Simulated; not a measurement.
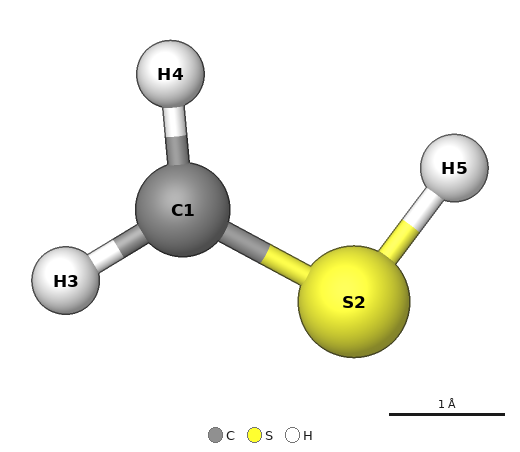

Simulated data, not a measurement (program: the program).

The view is orthographic, and the bar gives the scale. The species has charge +1 and is a spin singlet. Geometry: atoms displaced at random (about 0.05 Å) from a stationary point of GFN2-xTB.

Write Cartesian coordinates in Å in the frame of the picture: x to the right, y up, z towards the viewer, origin at the mean of the atomic positions.

```xyz
5
CH3S
C   -0.55  -0.02   0.09
S    0.95  -0.83  -0.16
H   -1.57  -0.64   0.09
H   -0.65   1.16   0.22
H    1.82   0.34  -0.24
```

Timing: the CCSD(T)/def2-TZVPP run behind this (5 atoms in its input) took 5.5 s of wall time on 4 threads (processor not recorded). The program was a development build.
